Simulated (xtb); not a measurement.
## Si2N2H8: calculation of the molecule and its ions

Si2N2H8, set up with GFN2-xTB, GBSA solvent thf (xtb 6.7.1).

The geometry was optimised with GFN2-xTB.

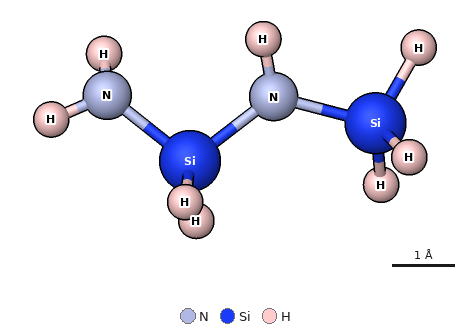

Figure 1. The structure (ball-and-stick view, seen at a tilt).

### Outcome

- outcome: refused by the program
- hardware: 1 thread of Arm Neoverse V1, 24 GiB of memory available, shared host

Settings chosen away from the usual ones: method = gfn2-xtb; task = vomega; x = {"surface_grid": "extreme"}; geo = {"prev": 1}; partner = base; sm = GBSA; solvent = thf. The program refused the input.

### The input (mol.json)
```
{
 "schema_name": "qcschema_molecule",
 "schema_version": 2,
 "symbols": [
  "N",
  "Si",
  "N",
  "Si",
  "H",
  "H",
  "H",
  "H",
  "H",
  "H",
  "H",
  "H"
 ],
 "geometry": [
  -2.92231027,
  3.10790028,
  1.00335009,
  -1.95108553,
  0.4112611,
  -0.54949456,
  1.06363235,
  -0.11553786,
  0.6106461,
  3.19021675,
  -2.41750773,
  -0.29332329,
  -4.70487003,
  3.70422225,
  0.70825045,
  -1.74784549,
  4.60675545,
  1.00716733,
  -3.79833061,
  -1.52510347,
  0.16468963,
  -1.6877144,
  0.56047387,
  -3.30554673,
  1.34837628,
  0.6044667,
  2.34991223,
  2.39169408,
  -4.9638381,
  0.47080637,
  5.57752666,
  -1.76455067,
  0.9446174,
  3.38604906,
  -2.31268463,
  -3.04659756
 ],
 "molecular_charge": 0,
 "molecular_multiplicity": 1
}
```

### File xtb.inp
```
$gbsa
   gbsagrid=extreme
$end
```

Launched with:
```bash
xtb mol.json --gfn 2 --vomega --input xtb.inp --gbsa thf reference > xtb.out
```

### Output
```
* xtb version 6.7.1
########################################################################
[ERROR] Program stopped due to fatal error
-2- reading geometry input 'mol.json' failed
-1- JSON support not enabled
########################################################################
```

### Standard error
```
ERROR STOP
Error termination. Backtrace:
abnormal termination of xtb
```

Run time: the xtb run behind this (12 atoms in its input) lasted 0.02 s of wall time on one thread of Arm Neoverse V1. The machine was shared, so the time is rough.
